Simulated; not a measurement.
# Run report: WH5ClO, molecular dynamics (part 1 of 2)

- system: WH5ClO
- method: RKS PBE0-D4/def2-SVP

It belongs to a series of runs on one base structure; here: dynamics from the last frame of an earlier run. Figures and captions count atoms from 1; the log counts them from 0 in places.

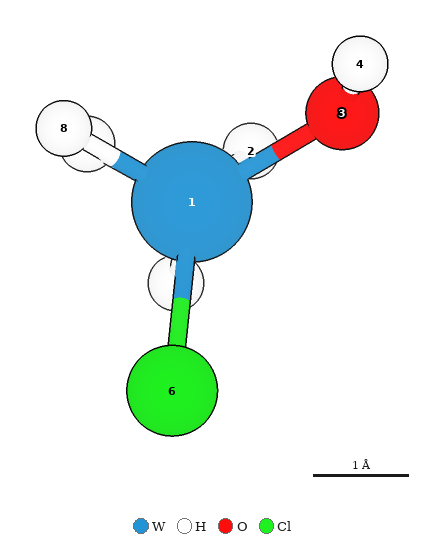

Fig. 1: The starting structure (ball-and-stick view, seen at a tilt; atoms are numbered from 1 in the order of the input). Sticks mark near contacts. Bond lengths as drawn: Cl–W 2.33 Å, H–O 0.97 Å, H–W 1.60 to 1.72 Å and O–W 1.91 Å.

Input
```yaml
crystal:
  periodic: [false, false, false]
  atoms:
    - { symbol: W, position_ang: [0.081088, -0.088989, 0.049227] }
    - { symbol: H, position_ang: [0.62048, -0.048448, 1.63315] }
    - { symbol: O, position_ang: [1.961591, 0.172736, -0.121186] }
    - { symbol: H, position_ang: [2.572373, -0.142353, -0.809769] }
    - { symbol: H, position_ang: [-0.847552, 0.525269, 1.364003] }
    - { symbol: Cl, position_ang: [-1.083034, 1.264157, -1.454803] }
    - { symbol: H, position_ang: [-0.56521, -1.220051, 0.971832] }
    - { symbol: H, position_ang: [-0.358163, -1.566899, -0.598333] }
basis:
  gaussian: { orbitals: def2-SVP }
hamiltonian:
  xc: pbe0
  dispersion: d4
md:
  timestep: 0.25
  n_steps: 100
  ensemble: nvt_nose_hoover
  temperature: 500.0
  initial_velocities: maxwell_boltzmann
  seed: 613895
  nose_hoover: { tau: 50.0, chain_length: 1 }
```

Launch command:
```bash
dft run input.yaml --threads 1 --pin off --max-ram 2048MiB --backend cpu --events-out ev --progress --plain --runs-dir out
```

What the program printed
```
Engine: dft, aarch64-unknown-linux-gnu
Functional definition: PBE0
  parameter a = 0.25
  parameter kappa = 0.804
  parameter beta = 0.06672455060314922
  exchange = (1 - a)*pbe_x(kappa = kappa, mu = beta*pi^2/3) + a*exact_x
  correlation = pbe_c(beta = beta)
941 factors; integrals over basis functions are off by at most 3.2e-4 eV
mean field evaluation 1: about -16460.0693 eV, gradient 4.8e1 eV
mean field evaluation 2: about -16425.1112 eV, gradient 1.4e2 eV
mean field evaluation 4: about -16464.3110 eV, gradient 7.2e0 eV
mean field evaluation 8: about -16464.4853 eV, gradient 6.6e-1 eV
mean field evaluation 16: about -16464.4864 eV, gradient 4.8e-4 eV
mean field -16464.48641725 eV, -605.0587158041 hartree, gradient 5.0e-5 eV, S^2 0.000000; 0 other end points of the search recorded, 0 dependent functions left out
the calculation of the forces begins
reference -16464.48646342 eV, -605.0587175009 hartree; 22, 22 occupied and 67, 67 virtual orbitals, 941 factors
md step     0: t =     0.00 fs  T =   500.0 K  F+E_penalty+E_count = -16464.63399740 eV  E_kin = 0.387780 eV  conserved = -16464.24621741 eV  (31 SCF iters)
these checks for a lower state are left out or cut short: starts, cluster_reference, orbital_swaps, neighbouring_geometries, increment
941 factors; integrals over basis functions are off by at most 3.4e-4 eV
mean field -16464.49036268 eV, -605.0588607960 hartree, gradient 1.7e-5 eV, S^2 0.000000; 0 other end points of the search recorded, 0 dependent functions left out
the calculation of the forces begins
reference -16464.49040886 eV, -605.0588624931 hartree; 22, 22 occupied and 67, 67 virtual orbitals, 941 factors
md step     1: t =     0.25 fs  T =   505.2 K  F+E_penalty+E_count = -16464.63802579 eV  E_kin = 0.391792 eV  conserved = -16464.24623346 eV  (36 SCF iters, 7 dispersion substeps)
[... from here on the SCF iterations and repeated set-up lines of each step are left out, up to the last step ...]
md step     2: t =     0.50 fs  T =   511.4 K  F+E_penalty+E_count = -16464.64285267 eV  E_kin = 0.396600 eV  conserved = -16464.24625278 eV  (35 SCF iters, 7 dispersion substeps)
md step     3: t =     0.75 fs  T =   518.2 K  F+E_penalty+E_count = -16464.64818372 eV  E_kin = 0.401909 eV  conserved = -16464.24627394 eV  (34 SCF iters, 7 dispersion substeps)
md step     4: t =     1.00 fs  T =   525.3 K  F+E_penalty+E_count = -16464.65369385 eV  E_kin = 0.407396 eV  conserved = -16464.24629544 eV  (34 SCF iters, 7 dispersion substeps)
md step     5: t =     1.25 fs  T =   532.2 K  F+E_penalty+E_count = -16464.65905010 eV  E_kin = 0.412730 eV  conserved = -16464.24631569 eV  (34 SCF iters, 7 dispersion substeps)
md step     6: t =     1.50 fs  T =   538.4 K  F+E_penalty+E_count = -16464.66393491 eV  E_kin = 0.417593 eV  conserved = -16464.24633355 eV  (35 SCF iters, 7 dispersion substeps)
md step     7: t =     1.75 fs  T =   543.7 K  F+E_penalty+E_count = -16464.66806612 eV  E_kin = 0.421704 eV  conserved = -16464.24634774 eV  (35 SCF iters, 7 dispersion substeps)
md step     8: t =     2.00 fs  T =   547.8 K  F+E_penalty+E_count = -16464.67121448 eV  E_kin = 0.424835 eV  conserved = -16464.24635756 eV  (35 SCF iters, 7 dispersion substeps)
md step     9: t =     2.25 fs  T =   550.3 K  F+E_penalty+E_count = -16464.67321518 eV  E_kin = 0.426821 eV  conserved = -16464.24636261 eV  (35 SCF iters, 7 dispersion substeps)
md step    10: t =     2.50 fs  T =   551.3 K  F+E_penalty+E_count = -16464.67397422 eV  E_kin = 0.427568 eV  conserved = -16464.24636292 eV  (35 SCF iters, 7 dispersion substeps)
md step    11: t =     2.75 fs  T =   550.6 K  F+E_penalty+E_count = -16464.67346927 eV  E_kin = 0.427054 eV  conserved = -16464.24635870 eV  (35 SCF iters, 7 dispersion substeps)
md step    12: t =     3.00 fs  T =   548.4 K  F+E_penalty+E_count = -16464.67174590 eV  E_kin = 0.425323 eV  conserved = -16464.24635052 eV  (34 SCF iters, 7 dispersion substeps)
md step    13: t =     3.25 fs  T =   544.7 K  F+E_penalty+E_count = -16464.66890976 eV  E_kin = 0.422480 eV  conserved = -16464.24633911 eV  (35 SCF iters, 7 dispersion substeps)
md step    14: t =     3.50 fs  T =   539.8 K  F+E_penalty+E_count = -16464.66511609 eV  E_kin = 0.418681 eV  conserved = -16464.24632519 eV  (35 SCF iters, 7 dispersion substeps)
md step    15: t =     3.75 fs  T =   534.0 K  F+E_penalty+E_count = -16464.66055794 eV  E_kin = 0.414117 eV  conserved = -16464.24630987 eV  (35 SCF iters, 7 dispersion substeps)
md step    16: t =     4.00 fs  T =   527.4 K  F+E_penalty+E_count = -16464.65545268 eV  E_kin = 0.409005 eV  conserved = -16464.24629375 eV  (35 SCF iters, 7 dispersion substeps)
md step    17: t =     4.25 fs  T =   520.4 K  F+E_penalty+E_count = -16464.65003007 eV  E_kin = 0.403576 eV  conserved = -16464.24627768 eV  (32 SCF iters, 7 dispersion substeps)
md step    18: t =     4.50 fs  T =   513.3 K  F+E_penalty+E_count = -16464.64451984 eV  E_kin = 0.398057 eV  conserved = -16464.24626243 eV  (35 SCF iters, 7 dispersion substeps)
md step    19: t =     4.75 fs  T =   506.3 K  F+E_penalty+E_count = -16464.63914073 eV  E_kin = 0.392668 eV  conserved = -16464.24624862 eV  (35 SCF iters, 7 dispersion substeps)
md step    20: t =     5.00 fs  T =   499.8 K  F+E_penalty+E_count = -16464.63409067 eV  E_kin = 0.387606 eV  conserved = -16464.24623679 eV  (34 SCF iters, 7 dispersion substeps)
md step    21: t =     5.25 fs  T =   493.9 K  F+E_penalty+E_count = -16464.62953850 eV  E_kin = 0.383040 eV  conserved = -16464.24622737 eV  (35 SCF iters, 7 dispersion substeps)
md step    22: t =     5.50 fs  T =   488.8 K  F+E_penalty+E_count = -16464.62561724 eV  E_kin = 0.379103 eV  conserved = -16464.24622067 eV  (35 SCF iters, 7 dispersion substeps)
md step    23: t =     5.75 fs  T =   484.7 K  F+E_penalty+E_count = -16464.62241929 eV  E_kin = 0.375886 eV  conserved = -16464.24621678 eV  (35 SCF iters, 7 dispersion substeps)
md step    24: t =     6.00 fs  T =   481.5 K  F+E_penalty+E_count = -16464.61999427 eV  E_kin = 0.373441 eV  conserved = -16464.24621581 eV  (34 SCF iters, 7 dispersion substeps)
md step    25: t =     6.25 fs  T =   479.4 K  F+E_penalty+E_count = -16464.61834876 eV  E_kin = 0.371773 eV  conserved = -16464.24621758 eV  (35 SCF iters, 7 dispersion substeps)
md step    26: t =     6.50 fs  T =   478.2 K  F+E_penalty+E_count = -16464.61744914 eV  E_kin = 0.370849 eV  conserved = -16464.24622163 eV  (36 SCF iters, 7 dispersion substeps)
md step    27: t =     6.75 fs  T =   477.9 K  F+E_penalty+E_count = -16464.61722733 eV  E_kin = 0.370602 eV  conserved = -16464.24622741 eV  (36 SCF iters, 7 dispersion substeps)
md step    28: t =     7.00 fs  T =   478.3 K  F+E_penalty+E_count = -16464.61758870 eV  E_kin = 0.370938 eV  conserved = -16464.24623445 eV  (36 SCF iters, 7 dispersion substeps)
md step    29: t =     7.25 fs  T =   479.3 K  F+E_penalty+E_count = -16464.61842137 eV  E_kin = 0.371746 eV  conserved = -16464.24624201 eV  (36 SCF iters, 7 dispersion substeps)
md step    30: t =     7.50 fs  T =   480.8 K  F+E_penalty+E_count = -16464.61960702 eV  E_kin = 0.372907 eV  conserved = -16464.24624951 eV  (36 SCF iters, 7 dispersion substeps)
md step    31: t =     7.75 fs  T =   482.6 K  F+E_penalty+E_count = -16464.62103072 eV  E_kin = 0.374308 eV  conserved = -16464.24625613 eV  (36 SCF iters, 7 dispersion substeps)
md step    32: t =     8.00 fs  T =   484.6 K  F+E_penalty+E_count = -16464.62259081 eV  E_kin = 0.375847 eV  conserved = -16464.24626155 eV  (36 SCF iters, 7 dispersion substeps)
md step    33: t =     8.25 fs  T =   486.7 K  F+E_penalty+E_count = -16464.62420551 eV  E_kin = 0.377443 eV  conserved = -16464.24626566 eV  (36 SCF iters, 7 dispersion substeps)
md step    34: t =     8.50 fs  T =   488.7 K  F+E_penalty+E_count = -16464.62581656 eV  E_kin = 0.379037 eV  conserved = -16464.24626801 eV  (36 SCF iters, 7 dispersion substeps)
md step    35: t =     8.75 fs  T =   490.7 K  F+E_penalty+E_count = -16464.62739143 eV  E_kin = 0.380597 eV  conserved = -16464.24626892 eV  (35 SCF iters, 7 dispersion substeps)
md step    36: t =     9.00 fs  T =   492.7 K  F+E_penalty+E_count = -16464.62892055 eV  E_kin = 0.382112 eV  conserved = -16464.24626867 eV  (31 SCF iters, 7 dispersion substeps)
md step    37: t =     9.25 fs  T =   494.6 K  F+E_penalty+E_count = -16464.63041279 eV  E_kin = 0.383592 eV  conserved = -16464.24626772 eV  (36 SCF iters, 7 dispersion substeps)
md step    38: t =     9.50 fs  T =   496.5 K  F+E_penalty+E_count = -16464.63188868 eV  E_kin = 0.385055 eV  conserved = -16464.24626665 eV  (36 SCF iters, 7 dispersion substeps)
md step    39: t =     9.75 fs  T =   498.4 K  F+E_penalty+E_count = -16464.63337203 eV  E_kin = 0.386526 eV  conserved = -16464.24626582 eV  (36 SCF iters, 7 dispersion substeps)
md step    40: t =    10.00 fs  T =   500.3 K  F+E_penalty+E_count = -16464.63488210 eV  E_kin = 0.388023 eV  conserved = -16464.24626588 eV  (36 SCF iters, 7 dispersion substeps)
md step    41: t =    10.25 fs  T =   502.3 K  F+E_penalty+E_count = -16464.63642522 eV  E_kin = 0.389551 eV  conserved = -16464.24626714 eV  (36 SCF iters, 7 dispersion substeps)
md step    42: t =    10.50 fs  T =   504.3 K  F+E_penalty+E_count = -16464.63798897 eV  E_kin = 0.391098 eV  conserved = -16464.24626997 eV  (34 SCF iters, 7 dispersion substeps)
md step    43: t =    10.75 fs  T =   506.3 K  F+E_penalty+E_count = -16464.63953760 eV  E_kin = 0.392629 eV  conserved = -16464.24627435 eV  (34 SCF iters, 7 dispersion substeps)
md step    44: t =    11.00 fs  T =   508.1 K  F+E_penalty+E_count = -16464.64101121 eV  E_kin = 0.394082 eV  conserved = -16464.24628024 eV  (34 SCF iters, 7 dispersion substeps)
md step    45: t =    11.25 fs  T =   509.8 K  F+E_penalty+E_count = -16464.64232711 eV  E_kin = 0.395376 eV  conserved = -16464.24628732 eV  (34 SCF iters, 7 dispersion substeps)
md step    46: t =    11.50 fs  T =   511.1 K  F+E_penalty+E_count = -16464.64338497 eV  E_kin = 0.396412 eV  conserved = -16464.24629510 eV  (34 SCF iters, 7 dispersion substeps)
md step    47: t =    11.75 fs  T =   512.0 K  F+E_penalty+E_count = -16464.64407462 eV  E_kin = 0.397078 eV  conserved = -16464.24630291 eV  (34 SCF iters, 7 dispersion substeps)
md step    48: t =    12.00 fs  T =   512.2 K  F+E_penalty+E_count = -16464.64428630 eV  E_kin = 0.397267 eV  conserved = -16464.24630992 eV  (34 SCF iters, 7 dispersion substeps)
md step    49: t =    12.25 fs  T =   511.7 K  F+E_penalty+E_count = -16464.64392306 eV  E_kin = 0.396882 eV  conserved = -16464.24631545 eV  (34 SCF iters, 7 dispersion substeps)
md step    50: t =    12.50 fs  T =   510.4 K  F+E_penalty+E_count = -16464.64291306 eV  E_kin = 0.395852 eV  conserved = -16464.24631864 eV  (34 SCF iters, 7 dispersion substeps)
md step    51: t =    12.75 fs  T =   508.2 K  F+E_penalty+E_count = -16464.64122204 eV  E_kin = 0.394143 eV  conserved = -16464.24631880 eV  (34 SCF iters, 7 dispersion substeps)
md step    52: t =    13.00 fs  T =   505.1 K  F+E_penalty+E_count = -16464.63886359 eV  E_kin = 0.391771 eV  conserved = -16464.24631535 eV  (34 SCF iters, 7 dispersion substeps)
md step    53: t =    13.25 fs  T =   501.3 K  F+E_penalty+E_count = -16464.63590672 eV  E_kin = 0.388804 eV  conserved = -16464.24630826 eV  (34 SCF iters, 7 dispersion substeps)
md step    54: t =    13.50 fs  T =   496.9 K  F+E_penalty+E_count = -16464.63247830 eV  E_kin = 0.385368 eV  conserved = -16464.24629757 eV  (32 SCF iters, 7 dispersion substeps)
md step    55: t =    13.75 fs  T =   492.1 K  F+E_penalty+E_count = -16464.62876102 eV  E_kin = 0.381648 eV  conserved = -16464.24628373 eV  (34 SCF iters, 7 dispersion substeps)
md step    56: t =    14.00 fs  T =   487.2 K  F+E_penalty+E_count = -16464.62498560 eV  E_kin = 0.377872 eV  conserved = -16464.24626761 eV  (34 SCF iters, 7 dispersion substeps)
md step    57: t =    14.25 fs  T =   482.6 K  F+E_penalty+E_count = -16464.62141713 eV  E_kin = 0.374305 eV  conserved = -16464.24625026 eV  (34 SCF iters, 7 dispersion substeps)
md step    58: t =    14.50 fs  T =   478.7 K  F+E_penalty+E_count = -16464.61833747 eV  E_kin = 0.371227 eV  conserved = -16464.24623326 eV  (36 SCF iters, 7 dispersion substeps)
md step    59: t =    14.75 fs  T =   475.7 K  F+E_penalty+E_count = -16464.61602322 eV  E_kin = 0.368914 eV  conserved = -16464.24621797 eV  (36 SCF iters, 7 dispersion substeps)
md step    60: t =    15.00 fs  T =   474.0 K  F+E_penalty+E_count = -16464.61472332 eV  E_kin = 0.367612 eV  conserved = -16464.24620583 eV  (36 SCF iters, 7 dispersion substeps)
md step    61: t =    15.25 fs  T =   473.9 K  F+E_penalty+E_count = -16464.61463687 eV  E_kin = 0.367522 eV  conserved = -16464.24619796 eV  (36 SCF iters, 7 dispersion substeps)
md step    62: t =    15.50 fs  T =   475.5 K  F+E_penalty+E_count = -16464.61589476 eV  E_kin = 0.368770 eV  conserved = -16464.24619542 eV  (35 SCF iters, 7 dispersion substeps)
md step    63: t =    15.75 fs  T =   478.9 K  F+E_penalty+E_count = -16464.61854570 eV  E_kin = 0.371408 eV  conserved = -16464.24619859 eV  (36 SCF iters, 7 dispersion substeps)
md step    64: t =    16.00 fs  T =   484.0 K  F+E_penalty+E_count = -16464.62254995 eV  E_kin = 0.375393 eV  conserved = -16464.24620736 eV  (36 SCF iters, 7 dispersion substeps)
md step    65: t =    16.25 fs  T =   490.7 K  F+E_penalty+E_count = -16464.62778066 eV  E_kin = 0.380601 eV  conserved = -16464.24622111 eV  (36 SCF iters, 7 dispersion substeps)
md step    66: t =    16.50 fs  T =   498.8 K  F+E_penalty+E_count = -16464.63403298 eV  E_kin = 0.386826 eV  conserved = -16464.24623881 eV  (35 SCF iters, 7 dispersion substeps)
md step    67: t =    16.75 fs  T =   507.8 K  F+E_penalty+E_count = -16464.64103988 eV  E_kin = 0.393804 eV  conserved = -16464.24625889 eV  (36 SCF iters, 7 dispersion substeps)
md step    68: t =    17.00 fs  T =   517.3 K  F+E_penalty+E_count = -16464.64849399 eV  E_kin = 0.401227 eV  conserved = -16464.24628013 eV  (36 SCF iters, 7 dispersion substeps)
md step    69: t =    17.25 fs  T =   527.1 K  F+E_penalty+E_count = -16464.65607036 eV  E_kin = 0.408772 eV  conserved = -16464.24630070 eV  (36 SCF iters, 7 dispersion substeps)
md step    70: t =    17.50 fs  T =   536.5 K  F+E_penalty+E_count = -16464.66345157 eV  E_kin = 0.416122 eV  conserved = -16464.24631930 eV  (36 SCF iters, 7 dispersion substeps)
md step    71: t =    17.75 fs  T =   545.4 K  F+E_penalty+E_count = -16464.67034906 eV  E_kin = 0.422990 eV  conserved = -16464.24633469 eV  (35 SCF iters, 7 dispersion substeps)
md step    72: t =    18.00 fs  T =   553.3 K  F+E_penalty+E_count = -16464.67652108 eV  E_kin = 0.429135 eV  conserved = -16464.24634601 eV  (33 SCF iters, 7 dispersion substeps)
md step    73: t =    18.25 fs  T =   560.1 K  F+E_penalty+E_count = -16464.68178517 eV  E_kin = 0.434374 eV  conserved = -16464.24635310 eV  (31 SCF iters, 7 dispersion substeps)
md step    74: t =    18.50 fs  T =   565.5 K  F+E_penalty+E_count = -16464.68602344 eV  E_kin = 0.438588 eV  conserved = -16464.24635573 eV  (34 SCF iters, 7 dispersion substeps)
md step    75: t =    18.75 fs  T =   569.6 K  F+E_penalty+E_count = -16464.68918369 eV  E_kin = 0.441725 eV  conserved = -16464.24635436 eV  (33 SCF iters, 7 dispersion substeps)
md step    76: t =    19.00 fs  T =   572.2 K  F+E_penalty+E_count = -16464.69127401 eV  E_kin = 0.443793 eV  conserved = -16464.24634954 eV  (34 SCF iters, 7 dispersion substeps)
md step    77: t =    19.25 fs  T =   573.6 K  F+E_penalty+E_count = -16464.69235453 eV  E_kin = 0.444850 eV  conserved = -16464.24634198 eV  (34 SCF iters, 7 dispersion substeps)
md step    78: t =    19.50 fs  T =   573.8 K  F+E_penalty+E_count = -16464.69252678 eV  E_kin = 0.444998 eV  conserved = -16464.24633244 eV  (34 SCF iters, 7 dispersion substeps)
md step    79: t =    19.75 fs  T =   573.0 K  F+E_penalty+E_count = -16464.69192228 eV  E_kin = 0.444367 eV  conserved = -16464.24632164 eV  (34 SCF iters, 7 dispersion substeps)
md step    80: t =    20.00 fs  T =   571.3 K  F+E_penalty+E_count = -16464.69069183 eV  E_kin = 0.443107 eV  conserved = -16464.24631027 eV  (34 SCF iters, 7 dispersion substeps)
md step    81: t =    20.25 fs  T =   569.1 K  F+E_penalty+E_count = -16464.68899594 eV  E_kin = 0.441379 eV  conserved = -16464.24629877 eV  (34 SCF iters, 7 dispersion substeps)
md step    82: t =    20.50 fs  T =   566.5 K  F+E_penalty+E_count = -16464.68699749 eV  E_kin = 0.439346 eV  conserved = -16464.24628745 eV  (34 SCF iters, 7 dispersion substeps)
md step    83: t =    20.75 fs  T =   563.7 K  F+E_penalty+E_count = -16464.68485619 eV  E_kin = 0.437166 eV  conserved = -16464.24627660 eV  (33 SCF iters, 7 dispersion substeps)
md step    84: t =    21.00 fs  T =   560.9 K  F+E_penalty+E_count = -16464.68272456 eV  E_kin = 0.434993 eV  conserved = -16464.24626648 eV  (34 SCF iters, 7 dispersion substeps)
```

The PBE0-D4/def2-SVP dynamics run behind this (8 atoms in its input) needed 6.8 min of wall time on one thread of Arm Neoverse V2, with a peak memory of 0.18 GiB. The host was shared with other jobs. The program was a development build.
